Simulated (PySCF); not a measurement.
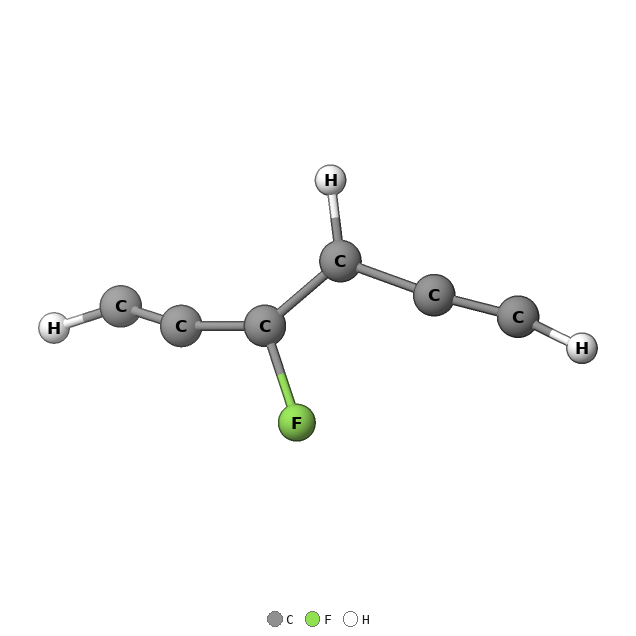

Geometry: a frame of a GFN2-xTB molecular-dynamics simulation, not a minimum. Level of theory: PBE0/pcSseg-1, gas phase (PySCF 2.14.0).

Q: Give the HOMO–LUMO gap at this level.

A: 4.93 eV.

Q: Estimate the HOMO energy (Kohn–Sham orbital).

A: −7.01 eV.

Q: What is the dipole moment?

A: 1.56 D.

Timing: the PBE0/pcSseg-1 NMR shielding run behind this (10 atoms in its input) took 21 s (wall time) on one thread (processor not recorded).
